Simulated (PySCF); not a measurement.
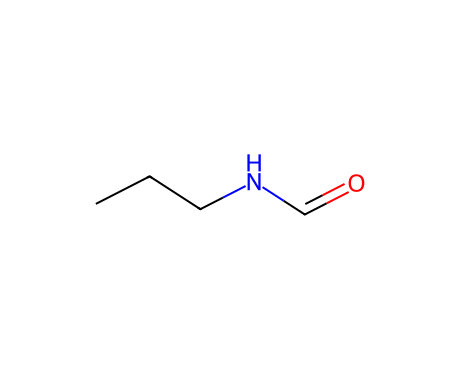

Skeletal drawing of a molecule.

**Transcribe the drawing into SMILES.**

CCCNC=O

**Give the formula, hydrogens included.**

C4H9NO.

**An optimisation with GFN2-xTB gave a structure of which point group?**

C1. Other conformers may differ.

The parts below concern this one geometry. Atoms keep their numbers from picture to picture. The geometry was computed by an optimisation with GFN2-xTB. No frequency run is at hand to confirm it as a minimum.

**Charges**

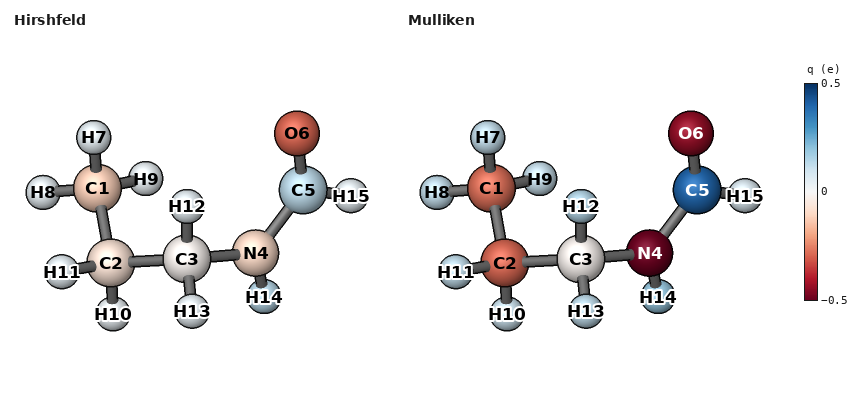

Atomic charges of one calculation by 2 schemes, on one colour scale. No frequency run is at hand to confirm it as a minimum. Computed with PBE0/pcSseg-1 (PySCF 2.14.0).

**Which scheme gives the most polar picture (largest mean size of the charges)?**

The Mulliken charges are the largest in size here.

**On which atom do the schemes disagree most?**

On N4 (from −0.49 to −0.10 e).

List the charges (e), one line for each set of equivalent atoms.

| atom | Hirshfeld | Mulliken |
| --- | --- | --- |
| C1 | −0.12 | −0.28 |
| C2 | −0.07 | −0.29 |
| C3 | −0.02 | −0.02 |
| N4 | −0.10 | −0.49 |
| C5 | 0.13 | 0.40 |
| O6 | −0.29 | −0.44 |
| H7 | 0.04 | 0.12 |
| H8 | 0.04 | 0.12 |
| H9 | 0.03 | 0.11 |
| H10 | 0.03 | 0.11 |
| H11 | 0.04 | 0.12 |
| H12 | 0.05 | 0.14 |
| H13 | 0.04 | 0.13 |
| H14 | 0.14 | 0.19 |
| H15 | 0.04 | 0.07 |

**NMR shielding**

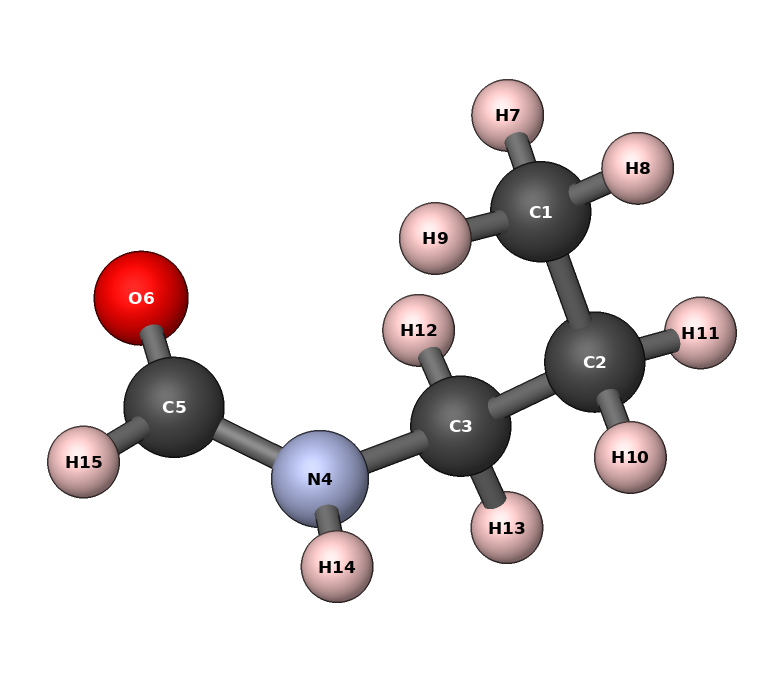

No frequency run is at hand to confirm it as a minimum. Method: GIAO PBE0/pcSseg-1 NMR shielding, non-relativistic, gas phase (PySCF 2.14.0). Principal shieldings σ11 ≤ σ22 ≤ σ33, span Ω = σ33 − σ11, skew κ = 3(σiso − σ22)/Ω.

Give the shielding tensors of the O atoms.

```csv
atom,σ11,σ22,σ33,σiso,Ω,κ
O6,−387.1,−186.9,346.9,−75.7,734.0,0.45
```

Shieldings and span in ppm.

**Electronic properties**

No frequency run is at hand to confirm it as a minimum. Level of theory: PBE0/def2-SVPD, gas phase (PySCF 2.14.0). Excitations: vertical, linear response.

**Give the HOMO energy (Kohn–Sham orbital) at this level.**

−7.51 eV.

**What is the mean static polarisability?**

61.4 bohr³.

**Give the brightest of the 6 lowest singlets at this level.**

7.38 eV.

**Give the lowest vertical singlet excitation at this level.**

5.82 eV.

**Bond orders**

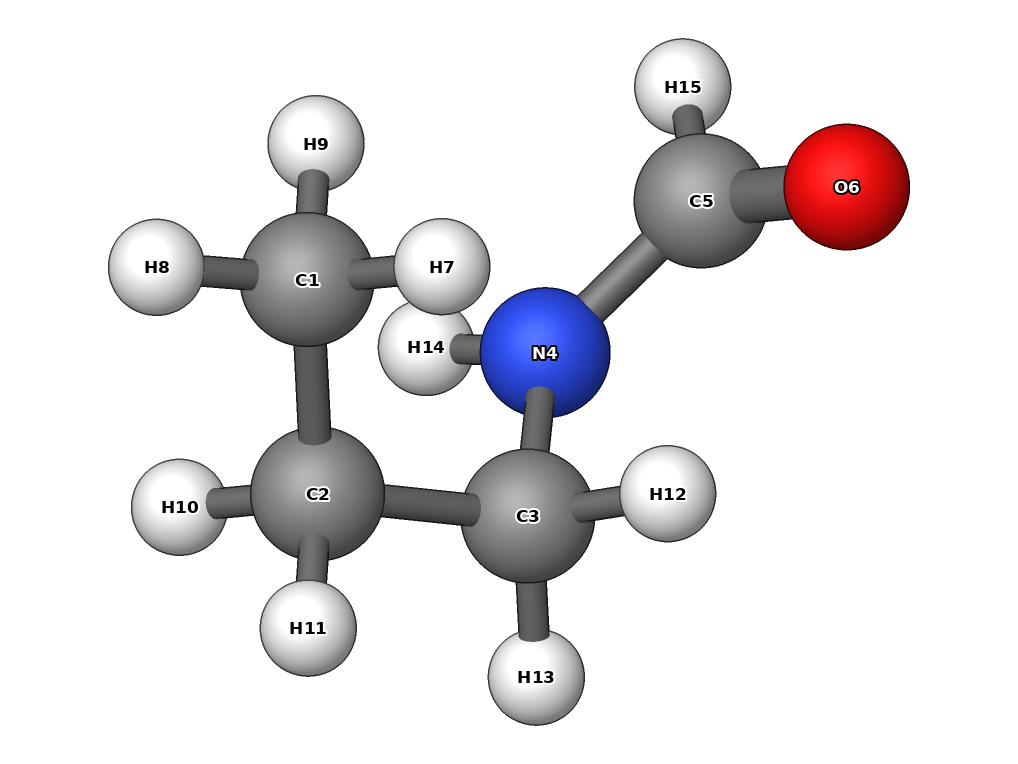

The thickness of each stick grows with its Mayer bond order. No frequency run is at hand to confirm it as a minimum. Computed with PBE0/pcSseg-1 (PySCF 2.14.0).

**Which bond has the highest Mayer bond order?**

C5–O6, 1.90, at a length of 1.205 Å.

List the Mayer bond orders of C1–C2, C1–H7, C1–H8, C1–H9, C2–C3, C2–H10, C2–H11, C3–N4, C3–H12, C3–H13, N4–C5, N4–H14, C5–O6, C5–H15.

| bond | Mayer order | length (Å) |
| --- | --- | --- |
| C1–C2 | 1.05 | 1.523 |
| C1–H7 | 0.96 | 1.087 |
| C1–H8 | 0.97 | 1.087 |
| C1–H9 | 0.96 | 1.088 |
| C2–C3 | 1.04 | 1.529 |
| C2–H10 | 0.95 | 1.093 |
| C2–H11 | 0.95 | 1.091 |
| C3–N4 | 0.90 | 1.446 |
| C3–H12 | 0.94 | 1.092 |
| C3–H13 | 0.96 | 1.096 |
| N4–C5 | 1.19 | 1.344 |
| N4–H14 | 0.93 | 1.008 |
| C5–O6 | 1.90 | 1.205 |
| C5–H15 | 0.93 | 1.108 |

Mulliken values depend strongly on the basis set and can even reverse the polarity of a bond.

Wall time of the runs with 15 atoms in the input: PBE0/pcSseg-1 NMR shielding, 12 s; TDDFT PBE0/def2-SVPD, 19 s. They ran on one thread of Arm Neoverse V2. This isn't a like-for-like benchmark. The hosts were shared with other jobs, which can slow a run.
